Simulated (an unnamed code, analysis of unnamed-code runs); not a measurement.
# MgH2(100): segregation of V_Mg

How does the energy of V_Mg change with depth under the (100) face of MgH2? Model: a cell of 72 host atoms with 1 Mg taken out, a symmetric slab with vacuum.

Program: the unnamed code. Level of theory: plane-wave PAW DFT, PBEsol and HSE06; a slab with vacuum, neutral defects. Results are calculated unless marked as measured.

### Step 1. Set-up

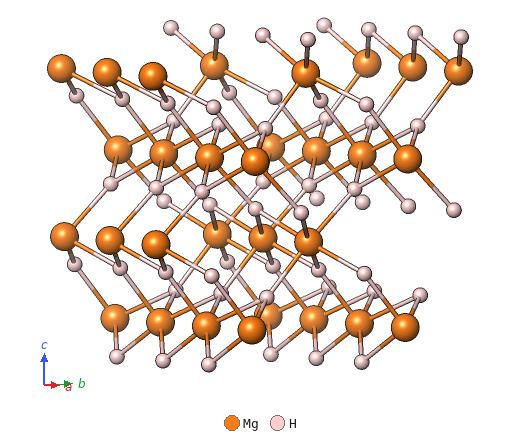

Start, viewed from the side, with the c axis up; magnesium orange, hydrogen pink. Some periodic images of atoms are drawn too.

The cell holds 71 atoms: 23 Mg and 48 H. Cell: a = 8.978 Å, b = 8.953 Å, c = 21.000 Å, α = 90.0°, β = 90.0°, γ = 90.0°. It derives from MgH2 (space group P4_2/mnm), repeated 3×2×1. Vacuum lies along c. Nearest the centre at fractional (0.667, 0.484, 0.662): H34 at 1.88 Å, H57 at 1.88 Å, H33 at 1.88 Å, H71 at 2.02 Å, H47 at 2.02 Å, Mg63 at 2.99 Å, Mg16 at 2.99 Å, H46 at 3.44 Å.

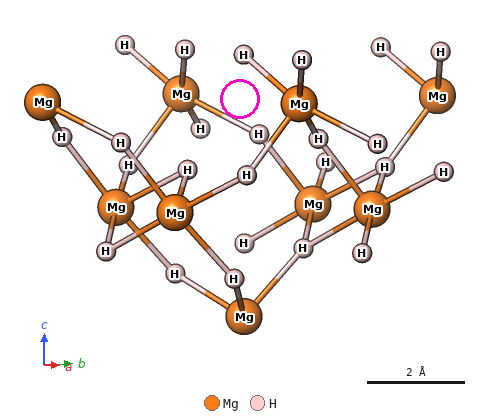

The atoms within 5 Å of the centre. A ring marks the centre wherever it is empty.

Coordinates:

```xyz
71
Lattice="0.0000 8.9776 0.0000 -8.9534 0.0000 0.0000 0.0000 0.0000 21.0000" Properties=species:S:1:pos:R:3
Mg   -2.0857    1.4919    7.1134
Mg    0.0634    2.9901    9.3876
Mg   -2.1770    1.4960   11.6231
Mg    0.1515    2.9892   13.8864
H    -3.2001    2.9878    7.8998
H    -3.5237    1.4972   10.2261
H    -1.4753    2.9864    6.1497
H    -0.9026    1.4955    8.5784
H    -3.1384    2.9926   12.4338
H    -3.7249    1.4957   14.8612
H    -1.2877    2.9935   10.7779
H    -0.9588    1.4932   13.0918
Mg   -6.5694    1.5028    7.1125
Mg   -4.4133    2.9919    9.3779
Mg   -6.6492    1.4926   11.6206
Mg   -4.3263    2.9915   13.8940
H    -7.6748    2.9942    7.9161
H    -8.0035    1.4897   10.2310
H    -5.9807    2.9999    6.1416
H    -5.3783    1.4950    8.5729
H    -7.6135    2.9895   12.4251
H    -8.2128    1.4920   14.8586
H    -5.7638    2.9882   10.7707
H    -5.4372    1.4948   13.0998
Mg   -2.0815    4.4838    7.1144
Mg    0.0675    5.9829    9.3891
Mg   -2.1767    4.4884   11.6255
Mg    0.1522    5.9822   13.8899
H    -3.1910    5.9788    7.9145
H    -3.5281    4.4856   10.2331
H    -1.4863    5.9818    6.1477
H    -0.9023    4.4876    8.5825
H    -3.1347    5.9838   12.4411
H    -3.7456    4.4888   14.8704
H    -1.2881    5.9842   10.7773
H    -0.9619    4.4879   13.1026
Mg   -6.5714    4.4959    7.1149
Mg   -4.4135    5.9830    9.3808
Mg   -6.6472    4.4854   11.6225
H    -7.6747    5.9894    7.9128
H    -8.0010    4.4862   10.2336
H    -5.9743    5.9925    6.1445
H    -5.3752    4.4880    8.5697
H    -7.6153    5.9821   12.4263
H    -8.1876    4.4852   14.8478
H    -5.7636    5.9830   10.7729
H    -5.4291    4.4876   13.0882
Mg   -2.0877    7.4759    7.1187
Mg    0.0572    8.9752    9.3817
Mg   -2.1794    7.4800   11.6224
Mg    0.1476    8.9734   13.8879
H    -3.1902    8.9746    7.9145
H    -3.5268    7.4801   10.2292
H    -1.4903    8.9718    6.1471
H    -0.9004    7.4753    8.5791
H    -3.1432    8.9765   12.4314
H    -3.7401    7.4811   14.8706
H    -1.2906    8.9761   10.7758
H    -0.9573    7.4800   13.0903
Mg   -6.5668    7.4900    7.1127
Mg   -4.4123    8.9774    9.3806
Mg   -6.6499    7.4787   11.6227
Mg   -4.3276    8.9770   13.8965
H    -7.6798    8.9792    7.9057
H    -8.0013    7.4843   10.2317
H    -5.9639    8.9867    6.1454
H    -5.3745    7.4808    8.5709
H    -7.6091    8.9745   12.4339
H    -8.2068    7.4775   14.8614
H    -5.7580    8.9749   10.7773
H    -5.4369    7.4773   13.0981
```

The cell's shortest repeat is 9.0 Å.

### Step 2. The clean slab

The slab is cut stoichiometric, symmetric and without a dipole, at the in-plane lattice of the database's bulk structure, and all its atoms relax. Miller indices refer to pymatgen's conventional standard cell, whose axes can be ordered otherwise than in the space-group symbol.

The input, slab/input.yaml:

```yaml
crystal:
  lattice:
    - [0.0, 2.992537, 0.0]
    - [-4.476694, 0.0, 0.0]
    - [0.0, 0.0, 21.0]
  atoms:
    - { symbol: Mg, position: [0.5, 0.5, 0.3401181] }
    - { symbol: Mg, position: [1.0, 0.0, 0.446706] }
    - { symbol: Mg, position: [0.5, 0.5, 0.553294] }
    - { symbol: Mg, position: [1.0, 0.0, 0.6598819] }
    - { symbol: H, position: [1.0, 0.695572, 0.3818093] }
    - { symbol: H, position: [0.5, 0.804428, 0.4883973] }
    - { symbol: H, position: [1.0, 0.304428, 0.2984268] }
    - { symbol: H, position: [0.5, 0.195572, 0.4050148] }
    - { symbol: H, position: [1.0, 0.695572, 0.5949852] }
    - { symbol: H, position: [0.5, 0.804428, 0.7015732] }
    - { symbol: H, position: [1.0, 0.304428, 0.5116027] }
    - { symbol: H, position: [0.5, 0.195572, 0.6181907] }
basis:
  ecutwfc: 420
  xc_grid: 2
hamiltonian:
  xc: pbesol
  pseudopotentials: { kind: paw, paw: { folder: soft_1 }, xc_functional: pbe }
kpoints:
  mp_grid: { grid: [6, 4, 1] }
scf:
  occupations: { method: fermi_dirac, width: 0.01 }
  max_iter: 80
relax:
  f_tol: 0.01
  max_steps: 100
  random_displacement: { amplitude: 0.03, seed: 6036 }
output:
  forces: true
  eigenvalues: true
```

Run with:

```console
$ dft run input.yaml --threads 32 --pin off --max-ram 84787MiB --backend cuda --events-out ev --progress --plain --runs-dir out --max-vram 78GiB
```

Numbers of over 12 decimals in the logs are rounded to 6 here.

The log of the run:

```text
[...]
Engine: dft, aarch64-unknown-linux-gnu
[...]
Pseudopotential: Mg, paw, valence charge 10, recommended cutoff 420 eV (normal), soft_1/Mg.paw
Pseudopotential: H, paw, valence charge 1, recommended cutoff 420 eV (normal), soft_1/H.paw
Functional definition: PBEsol
[...]
Crystal: 12 atoms, lattice volume = 281.330 Å³
Basis set: ecut = 420 eV, 5435 PW (Γ), exchange–correlation on 48×60×288 points (8 copies of the dense FFT grid, shifted against one another)
Bands: 36, of which v1, the nominal top of the filled ones, is band 24 counted from 1 (23 counted from 0)
[...]
k-points: 14 of 24 (time reversal used)
[...]
Functional: x = pbesol(κ = 0.804, μ = 0.123457), c = pbesol(β = 0.046)
SCF iter   1: F=—  HF=-7777.202779 eV  |F-HF|=—  |Δ(HF+E_count)|=         —  Δρ=5.26e-2  dr2=8.16e0  ethr=3.10e-3  ⟨swp⟩=8.1  Hψ=2654  notcnv=0  defer=6
[...]
SCF iter   5: F=-7774.495713 eV  HF=-7774.495713 eV  |F-HF|=4.88e-9  |Δ(HF+E_count)|=   9.74e-8  Δρ=1.16e-6  dr2=4.72e-9  ethr=2.08e-10  ⟨swp⟩=10.6  Hψ=2198  notcnv=0
SCF 5 converged in 5 iterations: F = -7774.495713 eV  dr2 = 4.72e-9
relax step   5: F+E_penalty+E_count = -7774.49571276 eV  Δ(F+E_penalty+E_count) = -3.230e-4 eV  max|allowed force component| = 3.227e-3 eV/Å  Δτ_max = 0.0129 Å  (5 SCF iters, accepted)
SCF converged after 5 iterations
Free energy (F): -7774.495713 eV
[...]
Fermi energy:    -0.636588 eV
--- Per-component energies (eV) ---
[...]
--- Forces (eV/Å), atoms counted from 1 ---
[...]
--- Band table (eV; the first three rows and the last of 14) ---
[...]
--- Relaxed structure (5 steps of the walk, 5 accepted, 0 SCFs on fresh bases) ---
[...]
```

Elapsed: 2.9 s, on 1 × NVIDIA GB200 with 32 threads of Arm Neoverse V2, shared host; peak memory 1.1 GiB; 13 s of CPU time.

The steps of the relaxation:

```tsv
step	energy less that of the first step (eV)	largest force component (eV/Å)
1	0.0000	0.7687
2	-0.1980	0.2151
3	-0.2179	0.1414
4	-0.2218	0.0234
5	-0.2221	0.0032
```

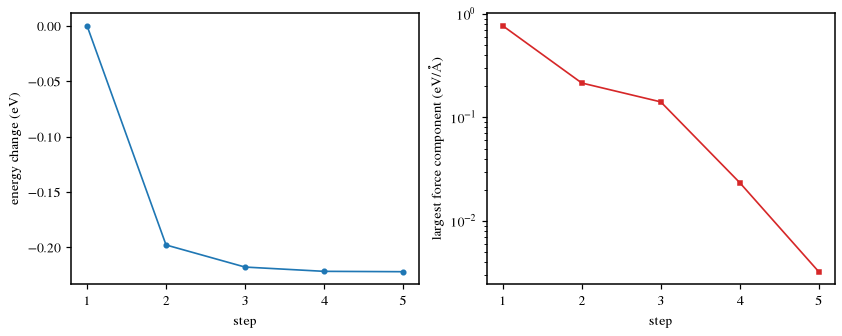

Energy and largest force along the relaxation.

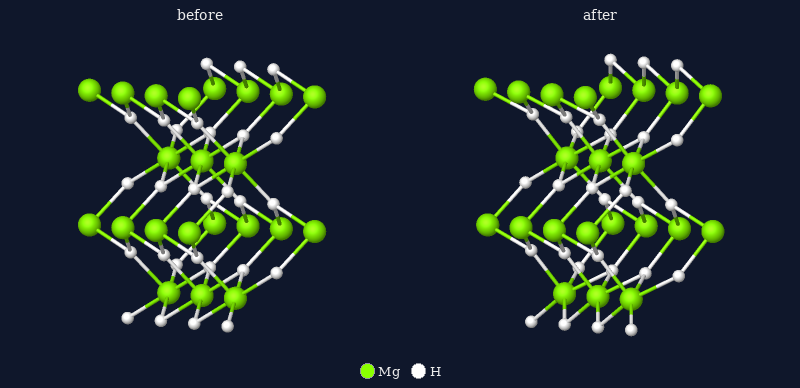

The structure before and after the relaxation, drawn at the same scale.

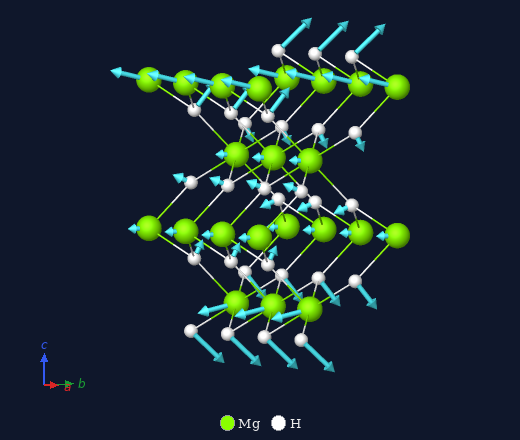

Displacements in the relaxation from the typed sites, exaggerated, the mean shift taken out; the longest in the cell stands for 0.19 Å. 3×1×1 cells are drawn. Some periodic images of atoms are drawn too.

The atoms that moved most (Å, from the sites as typed, ahead of the random displacement, the mean shift of all atoms taken out):

```tsv
atom	dx	dy	dz	length
H10	-0.141	0.000	0.128	0.190
H7	-0.141	0.000	-0.128	0.190
Mg4	0.140	0.000	0.033	0.144
Mg1	0.140	0.000	-0.033	0.144
H5	-0.089	0.000	-0.107	0.139
H12	-0.088	0.000	0.107	0.139
H11	0.065	0.000	0.027	0.071
H6	0.065	0.000	-0.027	0.071
```

With the common shift taken out, atoms move by up to 0.19 Å from the bulk-cut sites, and by up to 0.13 Å along the normal.

On a dense mesh the slab's energy differs by under 1 meV an atom, so the sampling is kept; the layers are compared at one sampling, where most of this error should cancel, which was not tested.

### Step 3. Does the supercell reconstruct?

The clean supercell is relaxed from displaced atoms, since a reconstruction that only the larger cell allows would otherwise be counted to the defect.

The input, pristine.relax/input.yaml:

```yaml
crystal:
  lattice:
    - [0.0, 8.977611, 0.0]
    - [-8.953388, 0.0, 0.0]
    - [0.0, 0.0, 21.0]
  atoms:
    - { symbol: Mg, position: [0.16651336, 0.23339778, 0.33870101] }
    - { symbol: Mg, position: [0.33318599, -0.00709088, 0.44680841] }
    - { symbol: Mg, position: [0.16653311, 0.24289827, 0.55350069] }
    - { symbol: Mg, position: [0.33319904, -0.0166241, 0.66161018] }
[... 62 atom lines left out ...]
    - { symbol: H, position: [0.99984015, 0.66703358, 0.29250713] }
    - { symbol: H, position: [0.83318794, 0.6001918, 0.40813629] }
    - { symbol: H, position: [0.99986463, 0.85016503, 0.59217756] }
    - { symbol: H, position: [0.83319351, 0.91702505, 0.70780766] }
    - { symbol: H, position: [0.99986244, 0.64394433, 0.51303286] }
    - { symbol: H, position: [0.83321027, 0.60667558, 0.62344436] }
basis:
  ecutwfc: 420
  xc_grid: 2
hamiltonian:
  xc: pbesol
  pseudopotentials: { kind: paw, paw: { folder: soft_1 }, xc_functional: pbe }
kpoints:
  mp_grid: { grid: [2, 2, 1] }
scf:
  occupations: { method: fermi_dirac, width: 0.01 }
  max_iter: 80
output:
  forces: true
relax:
  f_tol: 0.015
  max_steps: 80
  random_displacement: { amplitude: 0.05, seed: 6045 }
```

The log of the run:

```text
[...]
Crystal: 72 atoms, lattice volume = 1687.981 Å³
Basis set: ecut = 420 eV, 32941 PW (Γ), exchange–correlation on 128×120×288 points (8 copies of the dense FFT grid, shifted against one another)
Bands: 216, of which v1, the nominal top of the filled ones, is band 144 counted from 1 (143 counted from 0)
[...]
k-points: 4
[...]
SCF 1 converged in 7 iterations: F = -46646.582830 eV  dr2 = 8.14e-7
[...]
relax step   1: F+E_penalty+E_count = -46646.58283042 eV  Δ(F+E_penalty+E_count) = +0.000e0 eV  max|allowed force component| = 5.226e-1 eV/Å  Δτ_max = 0.0000 Å  (7 SCF iters, dr2 threshold 5.63e-6 eV, [...]
[...]
SCF 4 converged in 4 iterations: F = -46646.973548 eV  dr2 = 2.26e-9
relax step   4: F+E_penalty+E_count = -46646.97354847 eV  Δ(F+E_penalty+E_count) = -1.641e-6 eV  max|allowed force component| = 1.206e-2 eV/Å  Δτ_max = 0.0000 Å  (4 SCF iters, accepted)
SCF converged after 4 iterations
[...]
```

Run time: 3 s. Hardware: 1 × NVIDIA GB200 with 32 threads; peak memory 1.1 GiB; 10 s of CPU time.

Atoms end at most 0.03 Å from the small cell's positions, so the small cell's structure is at least a local minimum.

[end of part 1 of 2]

[Logs are printed without paths, hosts, clocks, repeated set-up lines and the standing remarks that a program may print on its own settings, such as how far it seeks lower states.]

[Hosts, paths, dates, database ids (printed as entryN), source tags and the programs' standing remarks are cut or masked in the printed files.]

[Maps of the electrostatic potential energy from the unnamed code leave out the sawtooth potential of an applied field or a dipole correction, so their vacuum need not be flat.]
